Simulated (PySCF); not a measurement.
# CH5Si (SMILES [CH2][SiH3]): levels of theory compared

We compute a comparison of 6 runs (U-wB97X-V/STO-3G, UB3LYP/STO-3G, UM06-2X/STO-3G, UPBE0/STO-3G, NEVPT2(3,3)/STO-3G, FCI/STO-3G) of CH5Si. 

Program for the calculation: PySCF 2.14.0.

4 further runs of the same task are left out: 4 set aside as unsound or not needed.

**1. The structure to begin with**

CH5Si has 7 atoms, charge 0, and is taken as a doublet. As SMILES, `[CH2][SiH3]`. The Si2–H6 distance was set to 1.785 Å, away from the relaxed value.

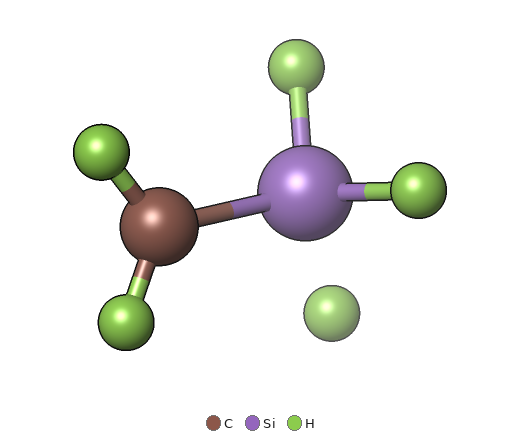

Viewed from a chosen angle; carbon brown, silicon purple, hydrogen green.

**2. The energy at U-wB97X-V/STO-3G (run 1)**

mol.xyz reads:

```xyz
7
CH5Si
C     -0.002189    -1.245069    -0.150772
Si     0.302711     0.567731    -0.227172
H     -0.968589    -1.664269     0.110328
H      0.758711    -1.976869    -0.401972
H     -0.020789     1.114531    -1.577272
H     -0.719700     1.420100     0.961800
H      1.733511     0.863531     0.050328
```

input.py reads:

```python
from pyscf import gto, dft

mol = gto.M(
    atom='mol.xyz',
    max_memory=1860,
    charge=0,
    verbose=3,
    basis='sto-3g',
    spin=1,
)

mf = dft.UKS(mol, xc='wb97x-v')
mf.grids.level = 5
mf.conv_tol = 1e-10
mf.nlcgrids.level = 1
mf.kernel()
if not mf.converged:
    mf = mf.newton().run(mf.mo_coeff, mf.mo_occ)

etot = mf.e_tot
print(f'total energy: {etot:.8f} hartree')
```

Launch:

```
$ OMP_NUM_THREADS=1 python input.py
```

Standard output:

```text
converged SCF energy = -326.603842833707  <S^2> = 0.75450453  2S+1 = 2.0044995
total energy: -326.60384283 hartree
```

Run time: 22 s. Hardware: 1 thread of Intel Xeon 6975P-C (Granite Rapids), shared host; peak memory 0.21 GiB.

**3. A single-point energy at UB3LYP/STO-3G (run 2)**

input.py reads:

```python
from pyscf import gto, dft

mol = gto.M(
    atom='''
C   -0.002189  -1.245069  -0.150772
Si   0.302711   0.567731  -0.227172
H   -0.968589  -1.664269   0.110328
H    0.758711  -1.976869  -0.401972
H   -0.020789   1.114531  -1.577272
H   -0.719700   1.420100   0.961800
H    1.733511   0.863531   0.050328
''',
    max_memory=1860,
    spin=1,
    basis='sto-3g',
    verbose=3,
    charge=0,
)

mf = dft.UKS(mol, xc='b3lyp')
mf.grids.level = 5
mf.conv_tol = 1e-10
mf.kernel()
if not mf.converged:
    mf = mf.newton().run(mf.mo_coeff, mf.mo_occ)

e_final = mf.e_tot
print('E(%s) = %.9f' % ('B3LYP', e_final))
```

Launch:

```
$ OMP_NUM_THREADS=1 python input.py
```

Standard output:

```text
WARN: HOMO -0.154997501086508 >= LUMO -0.154997501086507

converged SCF energy = -326.669754973043  <S^2> = 0.75465453  2S+1 = 2.0046491
E(B3LYP) = -326.669754973
```

It took 3.6 s on 1 thread of Intel Xeon 6975P-C (Granite Rapids), shared host; peak memory 0.21 GiB.

**4. A single-point energy at UM06-2X/STO-3G (run 3)**

input.py reads:

```python
from pyscf import gto, dft

mol = gto.M(
    atom=[
    ('C', (-0.002189, -1.245069, -0.150772)),
    ('Si', (0.302711, 0.567731, -0.227172)),
    ('H', (-0.968589, -1.664269, 0.110328)),
    ('H', (0.758711, -1.976869, -0.401972)),
    ('H', (-0.020789, 1.114531, -1.577272)),
    ('H', (-0.719700, 1.420100, 0.961800)),
    ('H', (1.733511, 0.863531, 0.050328)),
],
    basis='sto-3g',
    verbose=4,
    max_memory=1860,
    spin=1,
)

mf = dft.UKS(mol)
mf.xc = 'm06-2x'
mf.grids.level = 5
mf.conv_tol = 1e-10
mf.kernel()
if not mf.converged:
    mf = mf.newton().run(mf.mo_coeff, mf.mo_occ)

energy = mf.e_tot
print('E(%s) = %.9f' % ('M06-2X', energy))
```

Launch:

```
$ OMP_NUM_THREADS=1 python input.py
```

Standard output:

```text
PySCF version 2.14.0

[... 94 lines left out ...]
converged SCF energy = -326.651571654604  <S^2> = 0.75610348  2S+1 = 2.0060942
E(M06-2X) = -326.651571655
```

Wall time 4.8 s (1 thread of Intel Xeon 6975P-C (Granite Rapids), shared host); peak memory 0.24 GiB.

Runs 4 to 5 aren't shown in full; the table further down has their settings and results.

**5. A single-point energy at FCI/STO-3G (run 6)**

geometry.xyz reads:

```xyz
7
CH5Si
C     -0.002189    -1.245069    -0.150772
Si     0.302711     0.567731    -0.227172
H     -0.968589    -1.664269     0.110328
H      0.758711    -1.976869    -0.401972
H     -0.020789     1.114531    -1.577272
H     -0.719700     1.420100     0.961800
H      1.733511     0.863531     0.050328
```

calc.py reads:

```python
from pyscf import gto, mcscf

system = gto.M(
    atom='geometry.xyz',
    max_memory=1860,
    spin=1,
    basis='sto-3g',
    charge=0,
    verbose=3,
)

myscf = system.ROHF()
myscf.conv_tol = 1e-10
myscf.kernel()
if not myscf.converged:
    myscf = myscf.newton().run(myscf.mo_coeff, myscf.mo_occ)

cas = mcscf.CASCI(myscf, myscf.mo_coeff.shape[-1] - 6, (system.nelec[0] - 6, system.nelec[1] - 6))  # full CI above the frozen core
cas.fix_spin_(ss=0.75)
cas.kernel()
etot = cas.e_tot
print('E(%s) = %.9f' % ('FCI', etot))
```

Launch:

```
$ OMP_NUM_THREADS=1 python calc.py
```

Standard output:

```text
converged SCF energy = -325.811238440132
CASCI E = -325.942071999644  E(CI) = -30.2099600758542  S^2 = 0.7500000
E(FCI) = -325.942072000
```

Wall time 25 s (1 thread of Intel Xeon 6975P-C (Granite Rapids), shared host); peak memory 0.76 GiB.

**6. The series**

```tsv
run	level	nlc grid	integration grid	energy (Eh)	dipole moment (D) of the reference	HOMO energy (eV)	LUMO energy (eV)	wall time
1	U-wB97X-V/STO-3G	1	5	-326.603843	0.33	-6.85	4.20	22 s
2	UB3LYP/STO-3G	–	5	-326.669755	0.34	-4.15	1.40	3.6 s
3	UM06-2X/STO-3G	–	5	-326.651572	0.31	-5.68	3.28	4.8 s
4	UPBE0/STO-3G	–	5	-326.490342	0.32	-4.47	2.00	3.3 s
5	NEVPT2(3,3)/STO-3G	–	–	-325.913183	0.34	–	–	0.56 s
6	FCI/STO-3G	–	–	-325.942072	0.34	–	–	25 s
```

**7. Summary of results**

| quantity | value |
| --- | --- |
| run 6: total energy | -325.94207 Eh |
| run 6: dipole moment (Hartree–Fock density) | 0.34 D |
| run 6: correlation energy (6 core orbitals frozen) | -130.8 mEh |

What this shows: Over runs 1, 2, 3, 4 the dipole moment (its size) runs from 0.31 D (UM06-2X/STO-3G) to 0.34 D (UB3LYP/STO-3G). Totals of different functionals can't be ranked against each other. In runs 1, 2, 3, 4, 5, 6 the basis is minimal, so the values are rough. All runs together took 59 s, the longest 25 s.
